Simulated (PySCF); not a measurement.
# C2H6AlFO (SMILES C[CH2][Al]([OH])[F]): levels of theory compared

Wanted: a comparison of 6 runs (HF/def2-SVP, B3LYP/6-31G*, PBE0/def2-SVP, TPSS/def2-SVP, CCSD/6-31G*, CCSD(T)/3-21G) of C2H6AlFO. The job is set up through a Python script.

The calculation is run with PySCF 2.14.0.

### Step 1. The molecule

The species is C2H6AlFO (11 atoms), meant as a singlet with charge 0. As SMILES, `C[CH2][Al]([OH])[F]`. The coordinates come from a PBE0-D4/def2-TZVP relaxation. This is one conformer, not always the lowest.

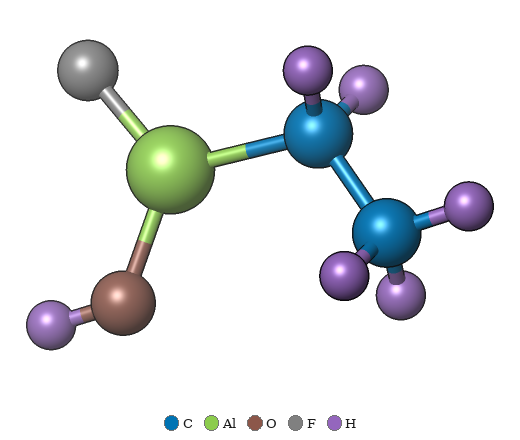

The structure, seen from a chosen angle (carbon blue, aluminium green, oxygen brown, fluorine grey, hydrogen purple).

### Step 2. Energy and forces at HF/def2-SVP (run 1)

Contents of calc.py:

```python
from pyscf import gto, scf

mol = gto.M(
    atom='''
C     -1.700187     0.352812    -2.306978
C     -1.055034     1.344540     0.328623
Al     1.632345    -0.431613     2.079833
O      3.130331    -2.895816     0.709025
F      2.508800     0.437472     4.951838
H     -2.302820    -1.620818    -2.253498
H     -3.224629     1.442806    -3.179086
H     -0.073510     0.439928    -3.574606
H     -2.729142     1.305612     1.550709
H     -0.526100     3.347272     0.242641
H      4.463722    -3.829719     1.490616
''',
    max_memory=1860,
    unit='bohr',
    basis='def2-svp',
    verbose=4,
    spin=0,
)

mf = scf.RHF(mol)
mf.conv_tol = 1e-10
mf.kernel()
if not mf.converged:
    mf = mf.newton().run(mf.mo_coeff, mf.mo_occ)

e_tot = mf.e_tot
print('Final energy', e_tot)
grad = mf.nuc_grad_method().kernel()
mf.analyze()
```

Started as:

```
$ OMP_NUM_THREADS=1 python calc.py
```

The log of the run:

```text
PySCF version 2.14.0

[... 97 lines left out ...]
MO #9   energy= -3.21143241649088  occ= 2
[... 18 lines left out ...]
MO #28  energy= 0.192115210612382  occ= 0
[... 18 lines left out ...]
MO #47  energy= 0.88585701603706   occ= 0
[... 18 lines left out ...]
MO #66  energy= 1.62437980315544   occ= 0
[... 18 lines left out ...]
MO #85  energy= 2.59574584495611   occ= 0
[... 18 lines left out ...]
MO #104 energy= 4.12746353671777   occ= 0
[... 118 lines left out ...]
Dipole moment(X, Y, Z, Debye):  0.01444, -0.29685, -0.44746
```

Wall time 25 s (1 thread of Intel Xeon at 2.50GHz (Skylake/Cascade Lake), shared host); peak memory 0.23 GiB.

### Step 3. Energy and gradient at B3LYP/6-31G(d) (spherical functions) (run 2)

Contents of calc.py:

```python
import pyscf.grad
from pyscf import gto, dft

mol = gto.Mole()
mol.atom = '''
C     -0.899700     0.186700    -1.220800
C     -0.558300     0.711500     0.173900
Al     0.863800    -0.228400     1.100600
O      1.656500    -1.532400     0.375200
F      1.327600     0.231500     2.620400
H     -1.218600    -0.857700    -1.192500
H     -1.706400     0.763500    -1.682300
H     -0.038900     0.232800    -1.891600
H     -1.444200     0.690900     0.820600
H     -0.278400     1.771300     0.128400
H      2.362100    -2.026600     0.788800
'''
mol.max_memory = 1860
mol.basis = '6-31g*'
mol.verbose = 4
mol.spin = 0
mol.charge = 0
mol.build()

myscf = dft.RKS(mol, xc='b3lyp')
myscf.grids.level = 5
myscf.conv_tol = 1e-10
myscf.kernel()
if not myscf.converged:
    myscf = myscf.newton().run(myscf.mo_coeff, myscf.mo_occ)

energy = myscf.e_tot
print(f'total energy: {energy:.8f} hartree')
grad = myscf.Gradients().kernel()
dip = myscf.dip_moment()
pop, q = myscf.mulliken_pop()
```

Started as:

```
$ OMP_NUM_THREADS=1 python calc.py
```

The log of the run:

```text
PySCF version 2.14.0

[... 81 lines left out ...]
converged SCF energy = -497.448677478189
total energy: -497.44867748 hartree
[... 12 lines left out ...]
Dipole moment(X, Y, Z, Debye): -0.02608, -0.24936, -0.44164
[... 98 lines left out ...]
charge of   10H =      0.42398
```

It took 81 s on 1 thread of Intel Xeon at 2.50GHz (Skylake/Cascade Lake), shared host; peak memory 0.85 GiB.

Run 3 isn't shown in full; the table further down has it.

### Step 4. Energy and forces at TPSS/def2-SVP (run 4)

Contents of input.xyz:

```xyz
11
C2H6AlFO
C     -0.899700     0.186700    -1.220800
C     -0.558300     0.711500     0.173900
Al     0.863800    -0.228400     1.100600
O      1.656500    -1.532400     0.375200
F      1.327600     0.231500     2.620400
H     -1.218600    -0.857700    -1.192500
H     -1.706400     0.763500    -1.682300
H     -0.038900     0.232800    -1.891600
H     -1.444200     0.690900     0.820600
H     -0.278400     1.771300     0.128400
H      2.362100    -2.026600     0.788800
```

Contents of calc.py:

```python
import pyscf.grad
from pyscf import gto, dft

molecule = gto.M(
    atom='input.xyz',
    charge=0,
    max_memory=1860,
    basis='def2-svp',
    verbose=3,
)

calc0 = dft.RKS(molecule)
calc0.xc = 'tpss'
calc0.grids.level = 5
calc0.conv_tol = 1e-10
calc0.kernel()
if not calc0.converged:
    calc0 = calc0.newton().run(calc0.mo_coeff, calc0.mo_occ)

e_final = calc0.e_tot
print('Final energy', e_final)
grad = calc0.Gradients().kernel()
calc0.analyze()
```

Started as:

```
$ OMP_NUM_THREADS=1 python calc.py
```

The log of the run:

```text
converged SCF energy = -497.226922349837
[... 23 lines left out ...]
MO #14  energy= -0.454985370061691 occ= 2
[... 17 lines left out ...]
MO #32  energy= 0.136889740914507  occ= 0
[... 17 lines left out ...]
MO #50  energy= 0.657559753788098  occ= 0
[... 17 lines left out ...]
MO #68  energy= 1.38595747087436   occ= 0
[... 17 lines left out ...]
MO #86  energy= 2.37137408257272   occ= 0
[... 17 lines left out ...]
MO #104 energy= 3.69500184480947   occ= 0
[... 12 lines left out ...]
Dipole moment(X, Y, Z, Debye):  0.06830, -0.37226, -0.47622
```

Wall time 2.2 min (1 thread of Intel Xeon at 2.50GHz (Skylake/Cascade Lake), shared host); peak memory 1 GiB.

Run 5 isn't shown in full; the table further down has it.

### Step 5. The energy at CCSD(T)/3-21G (run 6)

Contents of job.py:

```python
from pyscf import gto, scf, cc

mol = gto.M(
    atom='''
C   -0.899700   0.186700  -1.220800
C   -0.558300   0.711500   0.173900
Al   0.863800  -0.228400   1.100600
O    1.656500  -1.532400   0.375200
F    1.327600   0.231500   2.620400
H   -1.218600  -0.857700  -1.192500
H   -1.706400   0.763500  -1.682300
H   -0.038900   0.232800  -1.891600
H   -1.444200   0.690900   0.820600
H   -0.278400   1.771300   0.128400
H    2.362100  -2.026600   0.788800
''',
    spin=0,
    verbose=3,
    max_memory=1860,
    basis='3-21g',
    charge=0,
)

mf = scf.RHF(mol)
mf.conv_tol = 1e-10
mf.kernel()
if not mf.converged:
    mf = mf.newton().run(mf.mo_coeff, mf.mo_occ)

mycc = cc.CCSD(mf, frozen=9)
mycc.kernel()
e_t = mycc.ccsd_t()
etot = mycc.e_tot + e_t
print('E(%s) = %.9f' % ('CCSD(T)', etot))
dip = mf.dip_moment()
pop, q = mf.mulliken_pop()
```

Started as:

```
$ OMP_NUM_THREADS=1 python job.py
```

The log of the run:

```text
converged SCF energy = -492.887274521787
[... 3 lines left out ...]
Dipole moment(X, Y, Z, Debye):  0.07877, -0.27861, -0.30949
[... 73 lines left out ...]
charge of   10H =      0.40655
```

Wall time 13 s (1 thread of Intel Xeon at 2.50GHz (Skylake/Cascade Lake), shared host); peak memory 0.2 GiB.

### Step 6. The series

```tsv
run	level	integration grid	task	energy (Eh)	dipole moment (D) of the reference	HOMO energy (eV)	LUMO energy (eV)	wall time
1	HF/def2-SVP	–	gradient	-495.316303	0.54	-11.29	2.74	25 s
2	B3LYP/6-31G* (spherical functions)	5	gradient	-497.448677	0.51	-7.72	-0.22	81 s
3	PBE0/def2-SVP	5	gradient	-496.795864	0.61	-8.07	0.00	1.7 min
4	TPSS/def2-SVP	5	gradient	-497.226922	0.61	-6.82	-0.62	2.2 min
5	CCSD/6-31G* (spherical functions)	–	energy	-496.266826	0.41	-11.20	2.91	27 s
6	CCSD(T)/3-21G	–	energy	-493.378471	0.42	-11.15	3.08	13 s
```

### Step 7. Summary of results

```
                                          quantity          value
                               run 6: total energy  -493.37847 Eh
       run 6: dipole moment (Hartree–Fock density)         0.42 D
        run 6: HOMO energy (Hartree–Fock orbitals)      -11.15 eV
        run 6: LUMO energy (Hartree–Fock orbitals)        3.08 eV
      run 6: HOMO–LUMO gap (Hartree–Fock orbitals)       14.23 eV
run 6: correlation energy (9 core orbitals frozen)     -491.2 mEh
                             run 6: (T) correction      -9.85 mEh
                              run 6: T1 diagnostic          0.013
```

In words: Over runs 1, 2, 3, 4 the dipole moment (its size) runs from 0.51 D (B3LYP/6-31G*) to 0.61 D (PBE0/def2-SVP). The two ends differ in method and basis. Over runs 1, 2, 3, 4 the HOMO–LUMO gap runs from 6.20 eV (TPSS/def2-SVP) to 14.03 eV (HF/def2-SVP). Exact exchange widens orbital gaps. Totals of different functionals can't be ranked against each other. All runs together took 6.3 min, the longest 2.2 min.
